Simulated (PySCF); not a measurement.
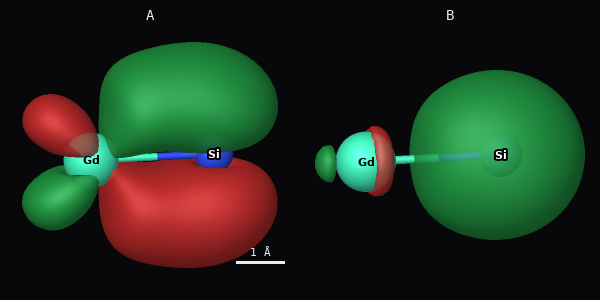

*GdSi (multiplicity 11). Two frontier β-spin orbitals, each drawn at the value that holds 80 % of its norm (green and red are the two phases), in no order; of a degenerate pair one member is drawn.*

These are results of PySCF 2.14.0, PBE0/x2c-SVPall, spin-free X2C-1e, Gaussian nucleus, at a bond length of 2.687 Å, not measurements.

Question: Label each orbital by symmetry, say whether it is occupied, and order them by energy.

Answer: Orbital B: σ, occupied in this spin, −10.25 eV; mainly on Si (85 %).
Orbital A: π, empty in this spin, −2.26 eV; bonding, with no node between the atoms.
